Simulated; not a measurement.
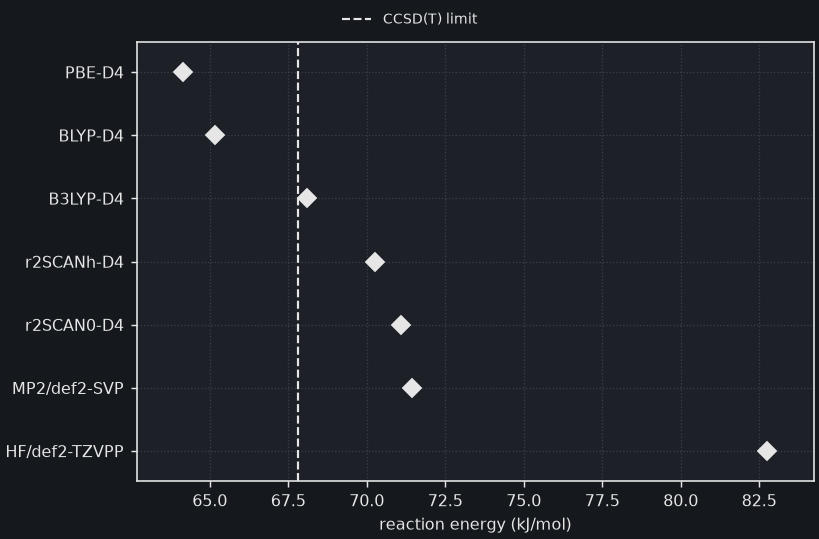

Electronic reaction energy of AlNH₃Br ([NH2][AlH][Br]) + BH₃S (BS) → AlBNH₅S (B[S][AlH][NH2]) + HBr (Br) (SMILES in brackets) at several levels (functionals in def2-TZVPP unless a basis is named), isolated molecules at PBE0-D4 triple-zeta geometries, minima by their frequencies, no zero-point or thermal terms. The line is frozen-core CCSD(T) at the basis limit (MP2 extrapolated from triple and quadruple zeta, plus CCSD(T) less MP2 in a smaller set). The distance of MP2/def2-SVP to the limit includes basis error.

**What do zero-point energy and temperature add?**

Zero-point change −5.7 kJ/mol; at 298.15 K and 1 bar the CCSD(T) limit plus thermal terms gives an enthalpy of reaction of 64.9 and a free energy of 68.2 kJ/mol (harmonic PBE0-D4 modes, ideal gas).

**Give the values.**

```tsv
level	kJ/mol	less CCSD(T) limit
PBE-D4	64.2	−3.6
BLYP-D4	65.2	−2.6
B3LYP-D4	68.1	0.3
r2SCANh-D4	70.3	2.5
r2SCAN0-D4	71.1	3.3
MP2/def2-SVP	71.5	3.6
HF/def2-TZVPP	82.8	15.0
CCSD(T) limit	67.8	0.0
```

Known limits of this run: no scalar relativity up to krypton; outer-core shells are correlated without core-valence functions, which makes the correlated values less sure; one conformer of each flexible molecule.
